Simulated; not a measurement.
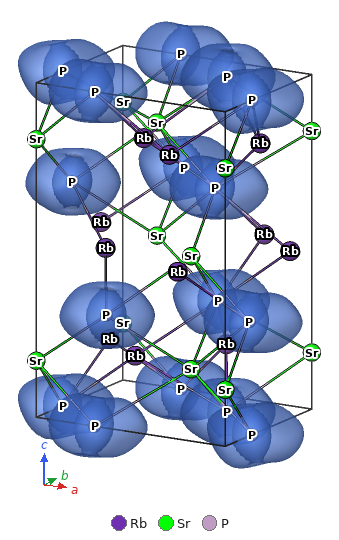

Figure. Rb3Sr2P3. Isosurface of the electron localisation function at 0.75 (blue), seen slightly off an axis. Core shells and regions of very low density are left out. Sticks mark near contacts.

Space group R32; a cell that goes back to a database of computed crystals (as listed there, or changed since), not necessarily the ambient phase; a generated structure, not necessarily the stable one.

Level of theory: DFT PBE, scalar-relativistic, plane waves, PAW.

In a PAW calculation such maps are meaningful between the atoms, not at the nuclei.

What do the ELF domains correspond to?

Answer. At this value the surface marks out nine regions wrapped around P (the valence shell of each), counted in one cell of 24 atoms. Regions shared between cells count once. Profiles from the grid: Rb–P (3.19 Å): the ELF is about 0.15 at the midpoint; no localised pair shows between them. Sr–P (3.31 Å): the ELF peaks at about 0.85 in the valence shell of P, 1.0 Å from its nucleus, and drops to about 0.10 between the two atoms; no shared electron pair shows on this line.

The PBE cell relaxation behind this (8 atoms in its input) took 91 s of wall time on one thread of Arm Neoverse V1, with a peak memory of 0.54 GiB. The command was `dft run input.yaml --threads 1 --pin off --max-ram 2560MiB --backend cpu --events-out ev --progress --plain --runs-dir out`. The host was shared with other jobs. The program was a development build.
